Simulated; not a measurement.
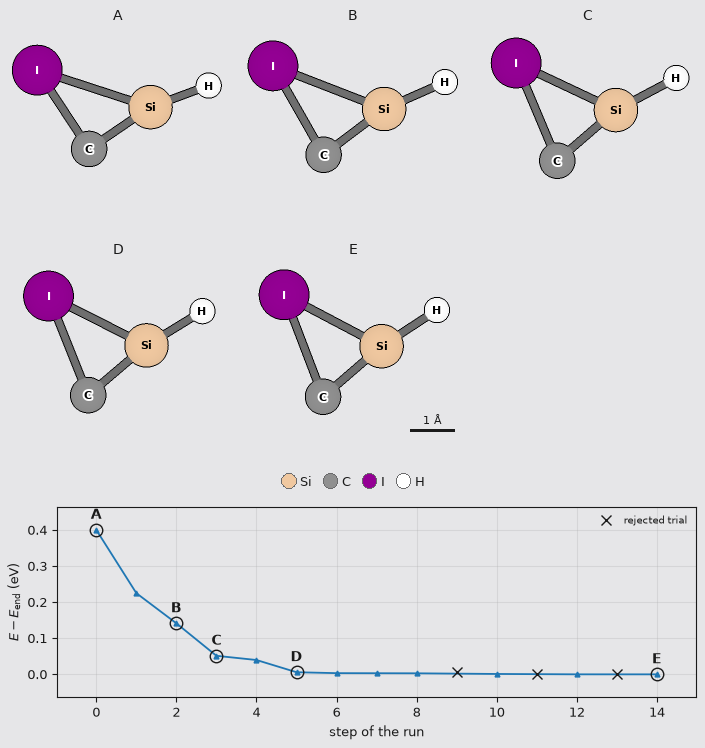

Frames of a relaxation of CHISi, marked on the history of the run. A ball-and-stick model, seen face on.

Method: RKS PBE-D4/def2-SVP. Settings: force threshold 0.03 eV/Å; at most 250 steps.

### Describe the path.

After 11 accepted moves (14 points after the start) the energy has fallen by 0.400 eV. Largest force component: 1.6 eV/Å at the start, 0.025 eV/Å at the end. The line search rejected the trial steps at points 9, 11, 13 of the run, counted from 0. The forces were under the threshold at step 7 (counted from 0), but the run went on from there. The largest move after the best rigid fit is that of the I atom, 0.35 Å. Largest moves by element: I 0.35 Å, C 0.32 Å, H 0.27 Å, Si 0.15 Å. Among the contacts that change: C–I 2.174 → 2.515 Å, I–Si 2.746 → 2.540 Å, H–Si 1.420 → 1.513 Å, C–Si 1.702 → 1.770 Å. Among the angles between lasting bonds that change: I–Si–H 141.2° → 119.0°, Si–C–I 89.4° → 70.3°, C–Si–I 52.3° → 68.7°. From step 0 to 2: the C atom moves most (0.13 Å), energy −0.259 eV. From step 2 to 3: the I atom moves most (0.20 Å), energy −0.090 eV. From step 3 to 5: the H atom moves most (0.09 Å), energy −0.046 eV. From step 5 to 14: the Si atom moves most (0.15 Å), energy −0.006 eV.

Timing: the run behind this (4 atoms in its input) took 13 s on 2 threads of Arm Neoverse V2. Launch command: `dft run in.yaml --threads 2 --pin off --events-out ev --progress --plain --max-ram 4352MiB`. The host was shared, and the program was a development build.
